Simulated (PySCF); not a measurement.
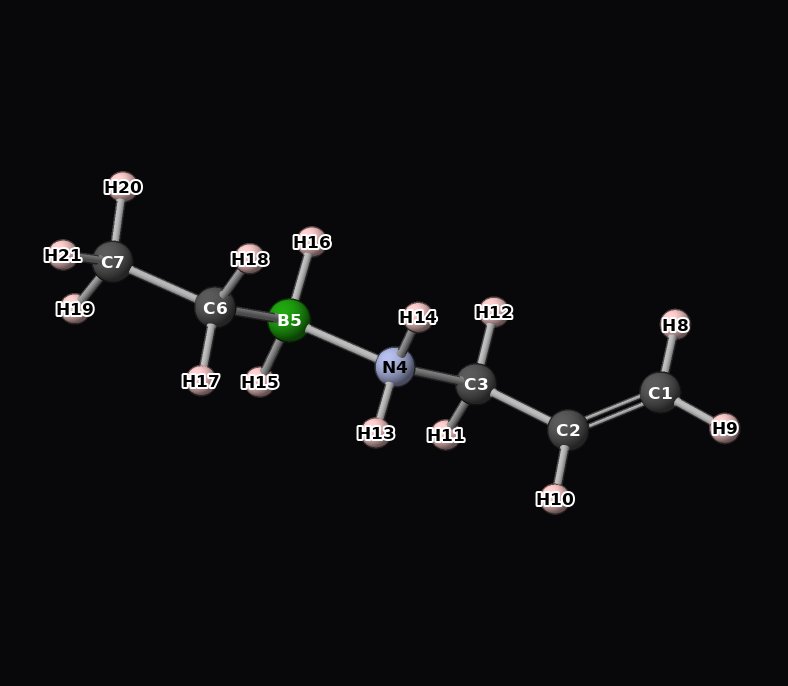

The questions are on isotropic NMR shieldings of the C atoms. The computed structure is the end point of a GFN2-xTB optimisation. No frequency run is at hand to confirm it as a minimum. Properties computed with GIAO PBE0/pcSseg-1 NMR shielding, non-relativistic, gas phase (PySCF 2.14.0).

Give the isotropic NMR shieldings of the C atoms atom by atom.

```
atom  σ (ppm)
  C1     60.0
  C2     43.4
  C3    132.7
  C6    168.5
  C7    173.0
```

The geometry is semi-empirical. Around B such bond lengths and angles can be off by a tenth of an ångström or more and by several degrees, and values that hang on the shape move with them.

Timing: the PBE0/pcSseg-1 NMR shielding run behind this (21 atoms in its input) took 66 s of wall time on one thread of Arm Neoverse N1, with a peak memory of 0.84 GiB. The host was shared with other jobs, which can slow a run.
